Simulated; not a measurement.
# LiMg+: energies up the ladder

Wanted for LiMg+: energies up the ladder. Charge +1.

Method: the levels named in each step.

8 further runs of the same task are left out: 8 for a known fault of the program.

**1. The structure to begin with**

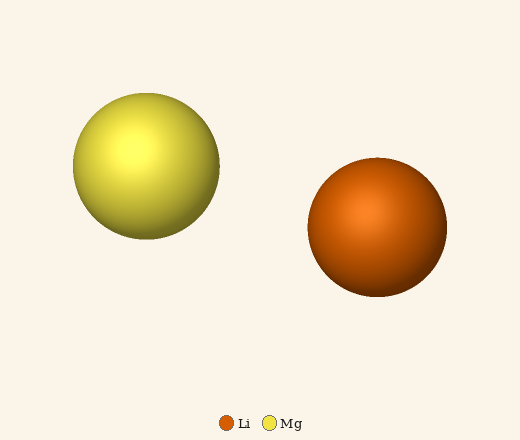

The starting structure, seen from a chosen angle (lithium orange, magnesium yellow).

As a file:

```xyz
2

Li    0.0000    0.0000   -0.0912
Mg    0.0000    0.0000    2.8208
```

**2. Single point, wB97M-V/def2-TZVPP**

input.yaml reads:

```yaml
crystal:
  periodic: [false, false, false]
  atoms:
    - { symbol: Li, position_ang: [0.0, 0.0, -0.09121001] }
    - { symbol: Mg, position_ang: [0.0, 0.0, 2.82083001] }
total_charge: 1
basis:
  gaussian: { orbitals: def2-TZVPP }
hamiltonian:
  xc: { name: wB97M-V }
```

Run with:

```sh
$ dft run input.yaml --threads 1 --pin off --max-ram 2560MiB --backend cpu --events-out ev --progress --plain --runs-dir out
```

Log:

```text
Warning: RAYON_NUM_THREADS=1 ignored (pool sized by the plan → 1); use --threads N
Engine: dft, aarch64-unknown-linux-gnu
Functional definition: wB97M-V
  parameter omega = 0.3/bohr
  parameter cx = 0.15
  parameter cx01 = 1.007
  parameter cx10 = 0.259
  parameter css00 = 0.443
  parameter css04 = -1.437
  parameter css10 = -4.535
  parameter css20 = -3.390
  parameter css43 = 4.278
  parameter cos00 = 1.000
  parameter cos10 = 1.358
  parameter cos20 = 2.924
  parameter cos21 = -8.812
  parameter cos60 = -1.390
  parameter cos61 = 9.142
  parameter b = 6.0
  parameter c = 0.01
  gx(w, u) = 1 - cx + cx01*u + cx10*w
  gss(w, u) = css00 + css04*u^4 + css10*w + css20*w^2 + css43*w^4*u^3
  gos(w, u) = cos00 + cos10*w + (cos20 + cos21*u)*w^2 + (cos60 + cos61*u)*w^6
  exchange = spin_sum(e_x_unif_sr(omega)*gx(b97_w, b97_u_x)) + cx*exact_x_sr(omega) + exact_x_lr(omega)
  correlation = spin_sum(e_c_pw_mod_same_spin*gss(b97_w, b97_u_same))
      + integral(e_c_pw_mod_opposite_spin*gos(b97_w_opposite, b97_u_opposite)) + vv10(b, c)
433 factors; their error is unknown
138 factors; integrals over basis functions are off by at most 7.3e-5 eV
mean field evaluation 1: about -5642.5841 eV, gradient 3.7e0 eV
mean field evaluation 2: about -5642.6280 eV, gradient 9.0e-1 eV
mean field evaluation 4: about -5642.6302 eV, gradient 3.3e-1 eV
mean field evaluation 8: about -5642.6414 eV, gradient 2.2e-3 eV
mean field -5642.64139127 eV, -207.3632464095 hartree, gradient 5.9e-5 eV, S^2 0.000000; 0 other end points of the search recorded, 0 dependent functions left out
reference -5642.64144552 eV, -207.3632484030 hartree; 7, 7 occupied and 44, 44 virtual orbitals, 433 factors
Total energy: -5642.64144552 eV, -207.3632484030 hartree
```

Run time: 2.9 s. Hardware: 1 thread of Arm Neoverse V1, shared host; peak memory 0.13 GiB.

**3. Single point, B2PLYP/def2-TZVPP**

input.yaml, as its differences from that of step 2:

```diff
@@ -9,2 +9,2 @@
 hamiltonian:
-  xc: { name: wB97M-V }
+  xc: { name: B2PLYP }
```

Run with:

```sh
$ dft run input.yaml --threads 1 --pin off --max-ram 2560MiB --backend cpu --events-out ev --progress --plain --runs-dir out
```

Log:

```text
Warning: RAYON_NUM_THREADS=1 ignored (pool sized by the plan → 1); use --threads N
[... 1 set-up line as earlier in the session ...]
Functional definition: B2PLYP
  parameter a = 0.53
  parameter c = 0.27
  exchange = (1 - a)*b88_x + a*exact_x
  correlation = (1 - c)*lyp_c + c*(mp2_os + mp2_ss)
428 factors; integrals over basis functions are off by at most 5.8e-4 eV
mean field evaluation 1: about -5639.3808 eV, gradient 4.5e0 eV
mean field evaluation 2: about -5639.3801 eV, gradient 4.5e0 eV
mean field evaluation 4: about -5639.4354 eV, gradient 2.9e-1 eV
mean field evaluation 8: about -5639.4354 eV, gradient 1.0e-3 eV
mean field -5639.43542709 eV, -207.2454293991 hartree, gradient 2.4e-6 eV, S^2 0.000000; 0 other end points of the search recorded, 0 dependent functions left out
1 core orbitals not correlated: weight in the atoms' cores, before any rotation towards them, 1.000 or more for the frozen orbitals, at most 0.000 for the correlated occupied ones
reference -5639.43557223 eV, -207.2454347326 hartree; 6, 6 occupied and 44, 44 virtual orbitals, 428 factors
second order -6.61786639 eV of doubles, -0.00000000 eV of singles
Total energy: -5641.22239615 eV, -207.3110993007 hartree
```

Wall time 0.96 s (1 thread of Arm Neoverse V1, shared host); peak memory 0.081 GiB.

**4. Single point, LDA/def2-TZVPP**

input.yaml, as its differences from that of step 3:

```diff
@@ -9,2 +9,2 @@
 hamiltonian:
-  xc: { name: B2PLYP }
+  xc: lda
```

Run with:

```sh
$ dft run input.yaml --threads 1 --pin off --max-ram 2560MiB --backend cpu --events-out ev --progress --plain --runs-dir out
```

Log:

```text
Warning: RAYON_NUM_THREADS=1 ignored (pool sized by the plan → 1); use --threads N
[... 1 set-up line as earlier in the session ...]
Functional definition: SPW92
  exchange = slater_x
  correlation = pw_c
433 factors; their error is unknown
mean field evaluation 1: about -5613.2964 eV, gradient 7.6e0 eV
mean field evaluation 2: about -5613.3795 eV, gradient 5.9e0 eV
mean field evaluation 4: about -5613.5127 eV, gradient 3.7e-1 eV
mean field evaluation 8: about -5613.5076 eV, gradient 7.3e-4 eV
mean field -5613.50762445 eV, -206.2926002265 hartree, gradient 2.5e-5 eV, S^2 0.000000; 0 other end points of the search recorded, 0 dependent functions left out
reference -5613.50766785 eV, -206.2926018212 hartree; 7, 7 occupied and 44, 44 virtual orbitals, 433 factors
Total energy: -5613.50766785 eV, -206.2926018212 hartree
```

Wall time 0.33 s (1 thread of Arm Neoverse V1, shared host); peak memory 0.075 GiB.

**5. Single point, CCSD(T)/def2-TZVPP**

input.yaml, as its differences from that of step 4:

```diff
@@ -8,3 +8,3 @@
   gaussian: { orbitals: def2-TZVPP }
-hamiltonian:
-  xc: lda
+correlation:
+  method: ccsd_t
```

Run with:

```sh
$ dft run input.yaml --threads 1 --pin off --max-ram 2560MiB --backend cpu --events-out ev --progress --plain --runs-dir out
```

Log, cut to the lines that bear on the results:

```text
Warning: RAYON_NUM_THREADS=1 ignored (pool sized by the plan → 1); use --threads N
[...]
Functional definition: HF
[...]
428 factors; integrals over basis functions are off by at most 5.8e-4 eV
[...]
mean field -5629.25221867 eV, -206.8712033919 hartree, gradient 2.4e-6 eV, S^2 0.000000; 0 other end points of the search recorded, 0 dependent functions left out; unrestricted orbitals would lower it
1 core orbitals not correlated: weight in the atoms' cores, before any rotation towards them, 1.000 or more for the frozen orbitals, at most 0.000 for the correlated occupied ones
reference -5629.25221867 eV, -206.8712033919 hartree; 6, 6 occupied and 44, 44 virtual orbitals, 428 factors
second order -5.87016237 eV of doubles, -0.00000000 eV of singles
cycle   1  -6.20882700 eV  change   -3.4e-1 eV  update   6.0e-2
[...]
cycle   8  -6.36700026 eV  change   -8.2e-6 eV  update   1.4e-5
perturbative correction -0.05623514 eV, -0.0020666035 hartree
Total energy: -5635.67545407 eV, -207.1072529391 hartree
```

Wall time 0.6 s (1 thread of Arm Neoverse V1, shared host); peak memory 0.1 GiB.

**6. Single point, CCSD(T)/def2-QZVPP**

input.yaml, as its differences from that of step 5:

```diff
@@ -7,3 +7,3 @@
 basis:
-  gaussian: { orbitals: def2-TZVPP }
+  gaussian: { orbitals: def2-QZVPP.json }
 correlation:
```

Run with:

```sh
$ dft run input.yaml --threads 1 --pin off --max-ram 2560MiB --backend cpu --events-out ev --progress --plain --runs-dir out
```

Log, cut to the lines that bear on the results:

```text
Warning: RAYON_NUM_THREADS=1 ignored (pool sized by the plan → 1); use --threads N
[...]
[... 1 set-up line as earlier in the session ...]
[...]
613 factors; integrals over basis functions are off by at most 1.2e-3 eV
[...]
mean field -5629.49395569 eV, -206.8800870634 hartree, gradient 2.1e-6 eV, S^2 0.000000; 0 other end points of the search recorded, 0 dependent functions left out; unrestricted orbitals would lower it
1 core orbitals not correlated: weight in the atoms' cores, before any rotation towards them, 1.000 or more for the frozen orbitals, at most 0.000 for the correlated occupied ones
reference -5629.49395569 eV, -206.8800870634 hartree; 6, 6 occupied and 91, 91 virtual orbitals, 613 factors
second order -6.88974357 eV of doubles, -0.00000000 eV of singles
cycle   1  -7.26409612 eV  change   -3.7e-1 eV  update   5.9e-2
[...]
cycle   9  -7.42691072 eV  change   -1.2e-5 eV  update   4.5e-6
perturbative correction -0.08882498 eV, -0.0032642580 hartree
Total energy: -5637.00969139 eV, -207.1562852562 hartree
```

Run time: 2.6 s. Hardware: 1 thread of Arm Neoverse V1, shared host; peak memory 0.27 GiB.

**7. Extrapolation to the basis-set limit**

CCSD(T)/CBS estimate, frozen core: CCSD(T) correlation extrapolated, from def2-TZVPP and def2-QZVPP: mean field -5629.5273 eV, total -5637.8522 eV. The exponents are 7.88 (mean field) and 2.97 (correlation).

**8. Total energies**

| level | energy (eV) | CPU time |
| --- | --- | --- |
| wB97M-V/def2-TZVPP | -5642.6414 | 2.9 s |
| B2PLYP/def2-TZVPP | -5641.2224 | 0.96 s |
| LDA/def2-TZVPP | -5613.5077 | 0.33 s |
| CCSD(T)/def2-TZVPP | -5635.6755 | 0.56 s |
| CCSD(T)/def2-QZVPP | -5637.0097 | 2.6 s |
| CCSD(T)/CBS | -5637.8522 | - |

**9. What came out**

| quantity | value |
| --- | --- |
| energy at CCSD(T)/CBS | -5637.852 eV |

In words: These totals serve in differences with atoms or fragments at the same level; alone they don't rank the methods.
